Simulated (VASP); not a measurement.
SnBrCl3: geometry relaxation (part 1 of 5)

The run: geometry relaxation of SnBrCl3 (P-3m1, 10 atoms in the cell). Method and program: Kohn-Sham DFT of a periodic cell, PBE, VASP PAW PBE potentials, recommended, no spin polarisation (VASP 6.6.1).

The structure was built on a prototype by a generator; it need not be a known phase.

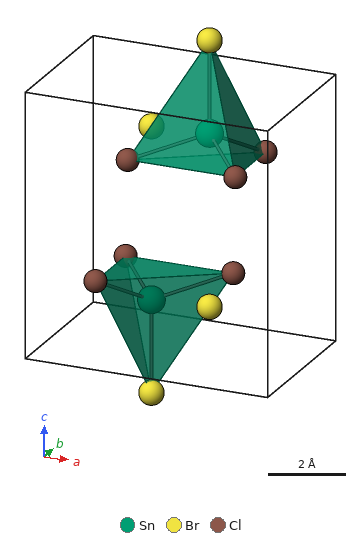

*The structure as given in the input (polyhedral view of the cell of the calculation, seen slightly off an axis; polyhedra are completed across the faces of the cell). An atom can appear more than once, as a periodic image.*

INCAR:
```
ALGO = Normal
EDIFF = 1E-6
EDIFFG = -0.01
ENCUT = 520
GGA = PE
IBRION = 2
ISIF = 3
ISMEAR = 0
KPAR = 4
LASPH = T
LCHARG = F
LREAL = F
LWAVE = F
NELM = 120
NSW = 90
PREC = Accurate
SIGMA = 0.03
```

KPOINTS:
```
k-points
0
Gamma
  4 4 4
```

POSCAR:
```
SnBrCl3
1.0
    8.5197677200      0.0000000000      0.0000000000
   -4.2598838600      7.3783352800      0.0000000000
    0.0000000000      0.0000000000      7.0680000000
Sn Br Cl
2 2 6
Direct
    0.6666666700      0.3333333300      0.8719581200
    0.3333333300      0.6666666700      0.1280418800
    0.6666666700      0.3333333300      0.2208545600
    0.3333333300      0.6666666700      0.7791454400
    0.3706919300      0.1853459600      0.7606112100
    0.8146540400      0.6293080700      0.7606112100
    0.8146540400      0.1853459600      0.7606112100
    0.1853459600      0.3706919300      0.2393887900
    0.1853459600      0.8146540400      0.2393887900
    0.6293080700      0.8146540400      0.2393887900
```

Run on 4 threads of Intel Xeon (Granite Rapids), 176 GiB of memory available, shared host.

Launch command:
```bash
cat potpaw_PBE.64/Sn_d/POTCAR potpaw_PBE.64/Br/POTCAR potpaw_PBE.64/Cl/POTCAR > POTCAR
mpirun -np 4 vasp_std > vasp.out
```

OSZICAR:
```
N       E                     dE             d eps       ncg     rms          rms(c)
DAV:   1     0.827538923466E+03    0.82754E+03   -0.35854E+04  1388   0.155E+03
DAV:   2     0.895985641582E+02   -0.73794E+03   -0.71769E+03  1638   0.341E+02
DAV:   3    -0.270218330519E+02   -0.11662E+03   -0.11594E+03  1494   0.161E+02
DAV:   4    -0.323404639758E+02   -0.53186E+01   -0.52792E+01  1488   0.431E+01
DAV:   5    -0.325473401217E+02   -0.20688E+00   -0.20647E+00  1740   0.772E+00    0.129E+01
DAV:   6    -0.308231012548E+02    0.17242E+01   -0.25790E+00  1934   0.164E+01    0.970E+00
DAV:   7    -0.306648697321E+02    0.15823E+00   -0.12172E+00  1850   0.615E+00    0.291E+00
DAV:   8    -0.306582256925E+02    0.66440E-02   -0.16635E-01  1914   0.302E+00    0.103E+00
DAV:   9    -0.306605269869E+02   -0.23013E-02   -0.20611E-02  1838   0.954E-01    0.235E-01
DAV:  10    -0.306610853630E+02   -0.55838E-03   -0.15355E-03  1564   0.188E-01    0.164E-01
DAV:  11    -0.306617096094E+02   -0.62425E-03   -0.59391E-04  1634   0.107E-01    0.317E-02
DAV:  12    -0.306617357777E+02   -0.26168E-04   -0.62364E-05  1752   0.502E-02    0.283E-02
DAV:  13    -0.306617483862E+02   -0.12608E-04   -0.26096E-05  1536   0.292E-02    0.848E-03
DAV:  14    -0.306617490579E+02   -0.67168E-06   -0.28107E-06  1328   0.104E-02
   1 F= -.30661749E+02 E0= -.30661749E+02  d E =-.306617E+02
       N       E                     dE             d eps       ncg     rms          rms(c)
DAV:   1    -0.306688963167E+02   -0.71479E-02   -0.30508E-01  1970   0.359E+00    0.530E-01
DAV:   2    -0.306642540200E+02    0.46423E-02   -0.16891E-02  1762   0.887E-01    0.191E-01
DAV:   3    -0.306631033145E+02    0.11507E-02   -0.36014E-03  1902   0.413E-01    0.942E-02
DAV:   4    -0.306630242607E+02    0.79054E-04   -0.27514E-04  2028   0.105E-01    0.559E-02
DAV:   5    -0.306629771112E+02    0.47150E-04   -0.46205E-05  1796   0.706E-02    0.156E-02
DAV:   6    -0.306629728139E+02    0.42973E-05   -0.12624E-05  1510   0.233E-02    0.604E-03
DAV:   7    -0.306629716849E+02    0.11290E-05   -0.74029E-07   906   0.476E-03    0.253E-03
DAV:   8    -0.306629714341E+02    0.25086E-06   -0.16202E-07   718   0.329E-03
   2 F= -.30662971E+02 E0= -.30662971E+02  d E =-.122238E-02
       N       E                     dE             d eps       ncg     rms          rms(c)
DAV:   1    -0.306641234525E+02   -0.11518E-02   -0.51650E-02  1968   0.147E+00    0.219E-01
DAV:   2    -0.306633420126E+02    0.78144E-03   -0.28689E-03  1768   0.364E-01    0.786E-02
DAV:   3    -0.306631470581E+02    0.19495E-03   -0.61031E-04  1900   0.170E-01    0.388E-02
DAV:   4    -0.306631295111E+02    0.17547E-04   -0.46590E-05  2018   0.434E-02    0.230E-02
DAV:   5    -0.306631174514E+02    0.12060E-04   -0.78603E-06  1734   0.290E-02    0.637E-03
DAV:   6    -0.306631157395E+02    0.17119E-05   -0.18933E-06   932   0.950E-03    0.225E-03
DAV:   7    -0.306631152587E+02    0.48084E-06   -0.27944E-07   686   0.311E-03
   3 F= -.30663115E+02 E0= -.30663115E+02  d E =-.136620E-02
       N       E                     dE             d eps       ncg     rms          rms(c)
DAV:   1    -0.306650534517E+02   -0.19377E-02   -0.73849E-02  1622   0.166E+00    0.232E-01
DAV:   2    -0.306642310615E+02    0.82239E-03   -0.47067E-03  1716   0.451E-01    0.893E-02
DAV:   3    -0.306639932248E+02    0.23784E-03   -0.71342E-04  1766   0.192E-01    0.491E-02
DAV:   4    -0.306639644346E+02    0.28790E-04   -0.75339E-05  2064   0.556E-02    0.260E-02
DAV:   5    -0.306639517959E+02    0.12639E-04   -0.73938E-06  1748   0.254E-02    0.449E-03
DAV:   6    -0.306639509562E+02    0.83974E-06   -0.19159E-06  1008   0.887E-03
   4 F= -.30663951E+02 E0= -.30663951E+02  d E =-.835697E-03
       N       E                     dE             d eps       ncg     rms          rms(c)
DAV:   1    -0.306760929483E+02   -0.12141E-01   -0.66418E-01  1622   0.498E+00    0.696E-01
DAV:   2    -0.306686362362E+02    0.74567E-02   -0.42172E-02  1716   0.135E+00    0.267E-01
DAV:   3    -0.306664910794E+02    0.21452E-02   -0.63998E-03  1766   0.572E-01    0.147E-01
DAV:   4    -0.306662813643E+02    0.20972E-03   -0.67020E-04  2062   0.166E-01    0.784E-02
DAV:   5    -0.306662123235E+02    0.69041E-04   -0.68581E-05  1914   0.765E-02    0.139E-02
DAV:   6    -0.306662092273E+02    0.30963E-05   -0.17283E-05  1544   0.254E-02    0.727E-03
DAV:   7    -0.306662078497E+02    0.13775E-05   -0.14130E-06   948   0.621E-03    0.259E-03
DAV:   8    -0.306662074787E+02    0.37108E-06   -0.31768E-07   724   0.431E-03
   5 F= -.30666207E+02 E0= -.30666207E+02  d E =-.309222E-02
       N       E                     dE             d eps       ncg     rms          rms(c)
DAV:   1    -0.307088707279E+02   -0.42663E-01   -0.26512E+00  1622   0.999E+00    0.139E+00
DAV:   2    -0.306792230640E+02    0.29648E-01   -0.16749E-01  1716   0.270E+00    0.533E-01
DAV:   3    -0.306706544048E+02    0.85687E-02   -0.25513E-02  1770   0.114E+00    0.294E-01
DAV:   4    -0.306698655007E+02    0.78890E-03   -0.26283E-03  2060   0.331E-01    0.158E-01
DAV:   5    -0.306696305789E+02    0.23492E-03   -0.27992E-04  1918   0.154E-01    0.278E-02
DAV:   6    -0.306696222858E+02    0.82931E-05   -0.70597E-05  1584   0.508E-02    0.145E-02
DAV:   7    -0.306696192445E+02    0.30412E-05   -0.69086E-06  1450   0.123E-02    0.594E-03
DAV:   8    -0.306696181980E+02    0.10466E-05   -0.59248E-07   964   0.535E-03    0.320E-03
DAV:   9    -0.306696181811E+02    0.16899E-07   -0.38850E-07   818   0.344E-03
   6 F= -.30669618E+02 E0= -.30669618E+02  d E =-.650292E-02
       N       E                     dE             d eps       ncg     rms          rms(c)
DAV:   1    -0.308264898686E+02   -0.15687E+00   -0.10564E+01  1630   0.201E+01    0.277E+00
DAV:   2    -0.307102615785E+02    0.11623E+00   -0.66007E-01  1724   0.539E+00    0.106E+00
DAV:   3    -0.306760860675E+02    0.34176E-01   -0.10080E-01  1730   0.223E+00    0.587E-01
DAV:   4    -0.306730121624E+02    0.30739E-02   -0.10245E-02  2062   0.653E-01    0.322E-01
DAV:   5    -0.306721292247E+02    0.88294E-03   -0.11587E-03  1896   0.316E-01    0.559E-02
DAV:   6    -0.306721021639E+02    0.27061E-04   -0.28915E-04  1588   0.101E-01    0.285E-02
DAV:   7    -0.306720947143E+02    0.74496E-05   -0.28889E-05  1568   0.246E-02    0.122E-02
DAV:   8    -0.306720918371E+02    0.28773E-05   -0.25249E-06  1044   0.106E-02    0.657E-03
DAV:   9    -0.306720916531E+02    0.18396E-06   -0.15489E-06   922   0.654E-03
   7 F= -.30672092E+02 E0= -.30672092E+02  d E =-.897639E-02
       N       E                     dE             d eps       ncg     rms          rms(c)
DAV:   1    -0.306897066764E+02   -0.17615E-01   -0.80835E-01  1710   0.583E+00    0.824E-01
DAV:   2    -0.306772595700E+02    0.12447E-01   -0.45340E-02  1846   0.151E+00    0.314E-01
DAV:   3    -0.306738570814E+02    0.34025E-02   -0.93430E-03  1778   0.731E-01    0.169E-01
DAV:   4    -0.306736205089E+02    0.23657E-03   -0.85237E-04  2062   0.182E-01    0.840E-02
DAV:   5    -0.306735298006E+02    0.90708E-04   -0.83363E-05  1836   0.851E-02    0.150E-02
DAV:   6    -0.306735255292E+02    0.42714E-05   -0.25289E-05  1554   0.297E-02    0.728E-03
DAV:   7    -0.306735239233E+02    0.16059E-05   -0.13618E-06   968   0.680E-03    0.334E-03
DAV:   8    -0.306735235403E+02    0.38299E-06   -0.47837E-07   958   0.535E-03
   8 F= -.30673524E+02 E0= -.30673524E+02  d E =-.143189E-02
       N       E                     dE             d eps       ncg     rms          rms(c)
DAV:   1    -0.307548565312E+02   -0.81333E-01   -0.40290E+00  1702   0.131E+01    0.184E+00
DAV:   2    -0.306932526561E+02    0.61604E-01   -0.22353E-01  1838   0.337E+00    0.698E-01
DAV:   3    -0.306762628850E+02    0.16990E-01   -0.46722E-02  1786   0.162E+00    0.377E-01
DAV:   4    -0.306751918496E+02    0.10710E-02   -0.41439E-03  2062   0.398E-01    0.192E-01
DAV:   5    -0.306747961487E+02    0.39570E-03   -0.43530E-04  1852   0.196E-01    0.341E-02
DAV:   6    -0.306747829683E+02    0.13180E-04   -0.12992E-04  1578   0.673E-02    0.166E-02
DAV:   7    -0.306747778885E+02    0.50798E-05   -0.91681E-06  1546   0.149E-02    0.788E-03
DAV:   8    -0.306747761025E+02    0.17860E-05   -0.96274E-07  1012   0.693E-03    0.480E-03
DAV:   9    -0.306747754020E+02    0.70045E-06   -0.10498E-06   970   0.557E-03
   9 F= -.30674775E+02 E0= -.30674775E+02  d E =-.268375E-02
       N       E                     dE             d eps       ncg     rms          rms(c)
DAV:   1    -0.306845495317E+02   -0.97734E-02   -0.44087E-01  1744   0.429E+00    0.607E-01
DAV:   2    -0.306779549646E+02    0.65946E-02   -0.28490E-02  1742   0.117E+00    0.228E-01
DAV:   3    -0.306761546139E+02    0.18004E-02   -0.58024E-03  1744   0.570E-01    0.122E-01
DAV:   4    -0.306760433046E+02    0.11131E-03   -0.50994E-04  2064   0.121E-01    0.613E-02
DAV:   5    -0.306759889718E+02    0.54333E-04   -0.43853E-05  1748   0.700E-02    0.883E-03
DAV:   6    -0.306759878211E+02    0.11506E-05   -0.13017E-05  1604   0.233E-02    0.468E-03
DAV:   7    -0.306759868036E+02    0.10175E-05   -0.72111E-07   984   0.425E-03    0.176E-03
DAV:   8    -0.306759863190E+02    0.48462E-06   -0.20117E-07   898   0.274E-03
  10 F= -.30675986E+02 E0= -.30675986E+02  d E =-.121092E-02
       N       E                     dE             d eps       ncg     rms          rms(c)
DAV:   1    -0.307554129609E+02   -0.79426E-01   -0.39644E+00  1744   0.130E+01    0.182E+00
DAV:   2    -0.306965829992E+02    0.58830E-01   -0.25338E-01  1742   0.349E+00    0.681E-01
DAV:   3    -0.306804227638E+02    0.16160E-01   -0.51677E-02  1744   0.168E+00    0.368E-01
DAV:   4    -0.306795490335E+02    0.87373E-03   -0.44596E-03  2064   0.362E-01    0.189E-01
DAV:   5    -0.306791702964E+02    0.37874E-03   -0.40824E-04  1748   0.212E-01    0.268E-02
DAV:   6    -0.306791642018E+02    0.60947E-05   -0.12234E-04  1636   0.702E-02    0.142E-02
DAV:   7    -0.306791582029E+02    0.59988E-05   -0.78251E-06  1428   0.128E-02    0.615E-03
DAV:   8    -0.306791552076E+02    0.29954E-05   -0.83500E-07   992   0.604E-03    0.345E-03
DAV:   9    -0.306791542537E+02    0.95387E-06   -0.10954E-06  1022   0.525E-03
  11 F= -.30679154E+02 E0= -.30679154E+02  d E =-.437885E-02
       N       E                     dE             d eps       ncg     rms          rms(c)
DAV:   1    -0.309818769718E+02   -0.30272E+00   -0.15792E+01  1744   0.262E+01    0.365E+00
DAV:   2    -0.307527260935E+02    0.22915E+00   -0.99464E-01  1742   0.697E+00    0.135E+00
DAV:   3    -0.306887363644E+02    0.63990E-01   -0.20104E-01  1744   0.328E+00    0.743E-01
DAV:   4    -0.306851060072E+02    0.36304E-02   -0.17070E-02  2072   0.725E-01    0.393E-01
DAV:   5    -0.306836518038E+02    0.14542E-02   -0.17197E-03  1750   0.430E-01    0.540E-02
DAV:   6    -0.306836272318E+02    0.24572E-04   -0.52496E-04  1660   0.142E-01    0.286E-02
DAV:   7    -0.306836053958E+02    0.21836E-04   -0.33623E-05  1550   0.261E-02    0.127E-02
DAV:   8    -0.306835934804E+02    0.11915E-04   -0.42066E-06  1338   0.125E-02    0.780E-03
DAV:   9    -0.306835885026E+02    0.49778E-05   -0.34256E-06  1302   0.863E-03    0.351E-03
DAV:  10    -0.306835869383E+02    0.15643E-05   -0.75444E-07   992   0.473E-03    0.145E-03
DAV:  11    -0.306835866752E+02    0.26317E-06   -0.30539E-07   968   0.354E-03
  12 F= -.30683587E+02 E0= -.30683587E+02  d E =-.881127E-02
       N       E                     dE             d eps       ncg     rms          rms(c)
DAV:   1    -0.318237512620E+02   -0.11402E+01   -0.62654E+01  1736   0.534E+01    0.731E+00
DAV:   2    -0.309588764578E+02    0.86487E+00   -0.38531E+00  1742   0.139E+01    0.267E+00
DAV:   3    -0.307077348939E+02    0.25114E+00   -0.76539E-01  1776   0.620E+00    0.151E+00
DAV:   4    -0.306914073855E+02    0.16328E-01   -0.61856E-02  2070   0.144E+00    0.851E-01
DAV:   5    -0.306851777185E+02    0.62297E-02   -0.82019E-03  1792   0.927E-01    0.114E-01
DAV:   6    -0.306850628487E+02    0.11487E-03   -0.22963E-03  1628   0.281E-01    0.573E-02
DAV:   7    -0.306850008271E+02    0.62022E-04   -0.16024E-04  1664   0.559E-02    0.286E-02
DAV:   8    -0.306849497321E+02    0.51095E-04   -0.22537E-05  1668   0.287E-02    0.165E-02
DAV:   9    -0.306849195063E+02    0.30226E-04   -0.19358E-05  1506   0.206E-02    0.717E-03
DAV:  10    -0.306849120041E+02    0.75021E-05   -0.39041E-06  1320   0.966E-03    0.402E-03
DAV:  11    -0.306849113029E+02    0.70126E-06   -0.48309E-07   886   0.433E-03
  13 F= -.30684911E+02 E0= -.30684911E+02  d E =-.101359E-01
       N       E                     dE             d eps       ncg     rms          rms(c)
DAV:   1    -0.307778498897E+02   -0.92938E-01   -0.48538E+00  1736   0.138E+01    0.200E+00
DAV:   2    -0.307059138148E+02    0.71936E-01   -0.31942E-01  1742   0.384E+00    0.752E-01
DAV:   3    -0.306866680880E+02    0.19246E-01   -0.61585E-02  1752   0.188E+00    0.398E-01
DAV:   4    -0.306857656546E+02    0.90243E-03   -0.59138E-03  2070   0.415E-01    0.191E-01
DAV:   5    -0.306854652429E+02    0.30041E-03   -0.44818E-04  1806   0.230E-01    0.262E-02
DAV:   6    -0.306854667202E+02   -0.14773E-05   -0.13565E-04  1586   0.784E-02    0.137E-02
DAV:   7    -0.306854621538E+02    0.45664E-05   -0.70395E-06  1492   0.130E-02    0.637E-03
DAV:   8    -0.306854599766E+02    0.21773E-05   -0.11865E-06  1022   0.690E-03    0.396E-03
DAV:   9    -0.306854578991E+02    0.20774E-05   -0.14478E-06  1100   0.581E-03    0.166E-03
DAV:  10    -0.306854575360E+02    0.36314E-06   -0.29415E-07   910   0.327E-03
  14 F= -.30685458E+02 E0= -.30685458E+02  d E =-.106821E-01
       N       E                     dE             d eps       ncg     rms          rms(c)
DAV:   1    -0.308245003252E+02   -0.13904E+00   -0.56131E+00  1748   0.163E+01    0.234E+00
DAV:   2    -0.307183878161E+02    0.10611E+00   -0.35968E-01  1742   0.438E+00    0.902E-01
DAV:   3    -0.306895129674E+02    0.28875E-01   -0.89180E-02  1748   0.222E+00    0.474E-01
DAV:   4    -0.306881246948E+02    0.13883E-02   -0.74891E-03  2064   0.462E-01    0.250E-01
DAV:   5    -0.306874194554E+02    0.70524E-03   -0.85871E-04  1728   0.277E-01    0.399E-02
DAV:   6    -0.306873990478E+02    0.20408E-04   -0.22292E-04  1600   0.930E-02    0.185E-02
DAV:   7    -0.306873855065E+02    0.13541E-04   -0.16693E-05  1718   0.189E-02    0.875E-03
DAV:   8    -0.306873790187E+02    0.64878E-05   -0.18473E-06  1138   0.835E-03    0.519E-03
DAV:   9    -0.306873762042E+02    0.28145E-05   -0.31747E-06  1282   0.768E-03    0.211E-03
DAV:  10    -0.306873760568E+02    0.14742E-06   -0.27674E-07   954   0.439E-03
  15 F= -.30687376E+02 E0= -.30687376E+02  d E =-.191852E-02
       N       E                     dE             d eps       ncg     rms          rms(c)
DAV:   1    -0.307067368791E+02   -0.19361E-01   -0.78433E-01  1748   0.602E+00    0.873E-01
DAV:   2    -0.306918808009E+02    0.14856E-01   -0.50869E-02  1742   0.164E+00    0.337E-01
DAV:   3    -0.306878689849E+02    0.40118E-02   -0.12431E-02  1748   0.834E-01    0.175E-01
DAV:   4    -0.306876478526E+02    0.22113E-03   -0.10652E-03  2072   0.174E-01    0.895E-02
DAV:   5    -0.306875351821E+02    0.11267E-03   -0.11684E-04  1744   0.102E-01    0.141E-02
DAV:   6    -0.306875305950E+02    0.45871E-05   -0.29361E-05  1608   0.345E-02    0.685E-03
DAV:   7    -0.306875279173E+02    0.26776E-05   -0.19192E-06  1138   0.699E-03    0.261E-03
DAV:   8    -0.306875267553E+02    0.11621E-05   -0.57724E-07  1004   0.443E-03    0.207E-03
DAV:   9    -0.306875264822E+02    0.27304E-06   -0.29297E-07   952   0.311E-03
  16 F= -.30687526E+02 E0= -.30687526E+02  d E =-.206895E-02
       N       E                     dE             d eps       ncg     rms          rms(c)
DAV:   1    -0.306891972589E+02   -0.16705E-02   -0.16877E-01  1640   0.205E+00    0.280E-01
DAV:   2    -0.306883795660E+02    0.81769E-03   -0.86162E-03  1578   0.551E-01    0.114E-01
DAV:   3    -0.306879816040E+02    0.39796E-03   -0.11027E-03  1790   0.212E-01    0.673E-02
DAV:   4    -0.306879150338E+02    0.66570E-04   -0.18735E-04  2062   0.841E-02    0.305E-02
DAV:   5    -0.306878988119E+02    0.16222E-04   -0.20267E-05  1830   0.309E-02    0.920E-03
DAV:   6    -0.306878986014E+02    0.21052E-06   -0.34400E-06  1246   0.116E-02
  17 F= -.30687899E+02 E0= -.30687899E+02  d E =-.372119E-03
       N       E                     dE             d eps       ncg     rms          rms(c)
DAV:   1    -0.306956561006E+02   -0.77573E-02   -0.96768E-01  1648   0.494E+00    0.670E-01
DAV:   2    -0.306909008636E+02    0.47552E-02   -0.48805E-02  1498   0.132E+00    0.271E-01
DAV:   3    -0.306886686763E+02    0.22322E-02   -0.66907E-03  1806   0.502E-01    0.162E-01
DAV:   4    -0.306883152971E+02    0.35338E-03   -0.10212E-03  2046   0.200E-01    0.728E-02
DAV:   5    -0.306882452625E+02    0.70035E-04   -0.11608E-04  1866   0.732E-02    0.211E-02
DAV:   6    -0.306882437149E+02    0.15477E-05   -0.20184E-05  1540   0.271E-02    0.112E-02
DAV:   7    -0.306882385772E+02    0.51376E-05   -0.22621E-06  1106   0.948E-03    0.304E-03
DAV:   8    -0.306882372420E+02    0.13352E-05   -0.11610E-06  1024   0.710E-03    0.252E-03
DAV:   9    -0.306882367786E+02    0.46341E-06   -0.82598E-07   954   0.454E-03
  18 F= -.30688237E+02 E0= -.30688237E+02  d E =-.710296E-03
       N       E                     dE             d eps       ncg     rms          rms(c)
DAV:   1    -0.306959432242E+02   -0.77060E-02   -0.42510E-01  1994   0.382E+00    0.530E-01
DAV:   2    -0.306902079415E+02    0.57353E-02   -0.17327E-02  1718   0.933E-01    0.220E-01
DAV:   3    -0.306886146104E+02    0.15933E-02   -0.49561E-03  1874   0.475E-01    0.109E-01
DAV:   4    -0.306885246925E+02    0.89918E-04   -0.46091E-04  1966   0.122E-01    0.546E-02
DAV:   5    -0.306884691244E+02    0.55568E-04   -0.73078E-05  1828   0.808E-02    0.156E-02
DAV:   6    -0.306884630644E+02    0.60601E-05   -0.18276E-05  1488   0.316E-02    0.440E-03
DAV:   7    -0.306884613519E+02    0.17125E-05   -0.82898E-07  1022   0.572E-03    0.176E-03
DAV:   8    -0.306884608648E+02    0.48712E-06   -0.58247E-07   986   0.486E-03
  19 F= -.30688461E+02 E0= -.30688461E+02  d E =-.224086E-03
```

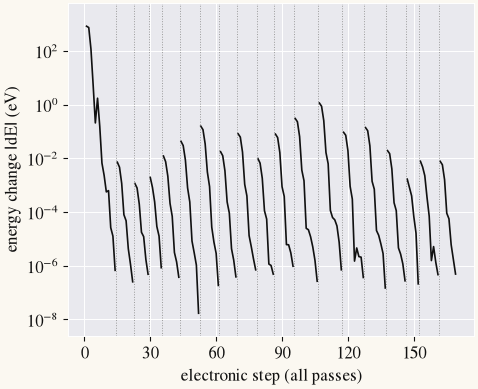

*Convergence of the self-consistent field: energy change |dE| against the electronic step. Each stretch between dotted lines is the SCF of one geometry step of a relaxation.*

The 19 ionic steps take 6 to 14 electronic steps each. The density is held fixed in the first few steps, and dE rises again when its update begins.

Time and hardware: the PBE cell relaxation behind this (10 atoms in its input) took 20 min on 4 MPI ranks of Intel Xeon 6975P-C (Granite Rapids). The machine was shared, so the time is rough.
